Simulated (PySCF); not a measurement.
```xyz
13

Si   -0.0336   -1.4246   -1.4636
O     1.5347   -1.0840   -1.0458
Si    2.3502   -0.9834    0.4217
O    -1.0826   -0.0901   -1.4000
P    -1.7549    0.4671   -0.0408
O    -2.7045   -0.4156    0.6477
O    -2.3244    1.8809   -0.5519
O    -0.4797    0.8860    0.8508
H     1.5522   -1.6250    1.5040
H     3.6597   -1.6730    0.2583
H     2.5874    0.4564    0.7308
H    -3.2786    1.9279   -0.4088
H    -0.0158    1.6601    0.5049
```

Geometry: PBE0-D3(BJ)/def2-SVP.

All numbers below come from UKS B3LYP, IGLO-III on O P Si, pcH-1 on H, non-relativistic, mean-field spin-orbit, GIAO (PySCF).

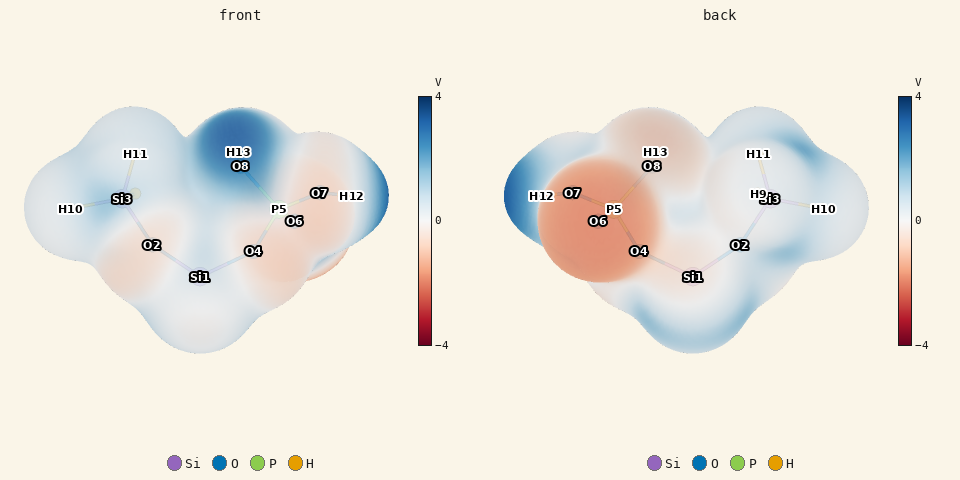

H5O5PSi2 (SMILES O=P(O)(O)O[Si]O[SiH3]) (triplet). The molecular electrostatic potential painted on the density surface at 0.002 e/bohr³, seen from the front and from behind; red is negative and blue positive.

Question: Describe the electrostatic potential map.

Answer: The most negative region (about −1.9 V) lies over O6, the most positive (about +3.1 V) over H12 and H13. O6 is a likely acceptor of a hydrogen bond.

Time and hardware: the PySCF run behind this (13 atoms in its input) needed 3.6 min of wall time on one thread of Arm Neoverse V2, with a peak memory of 1.5 GiB. The host was shared with other jobs.
